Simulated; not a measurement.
# States layer by layer in F-SiSi-F chair monolayer

The density of states of F-SiSi-F chair monolayer, projected onto the atoms of each layer (r²SCAN-D4, 18 × 18 k-points in the plane). Symbols along the top name the layers, the dashed line is the valence edge. The brightest or darkest 1 % of values share one colour.

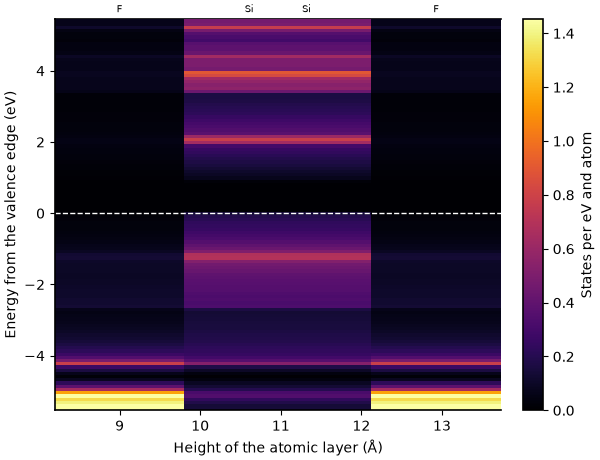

On this mesh of k-points the gap is 0.82 eV, and no layer has states in it. In the top 1 eV of the valence band the Si layers at 10.6 and 11.3 Å have the most states per atom (0.28 per eV), in the lowest 1 eV of the conduction band the Si layers at 10.6 and 11.3 Å (0.14). Whether such a sheet can be made isn't tested here.

Unless a measurement is named, the values are calculated.

Measured cost: 25 s on 4 threads of Intel Xeon Platinum 8488C (Sapphire Rapids), shared host (SCF, bands and DOS, r2SCAN-D4, SiF, 4 atoms, k-mesh 18×18×1, cutoff 500 eV).
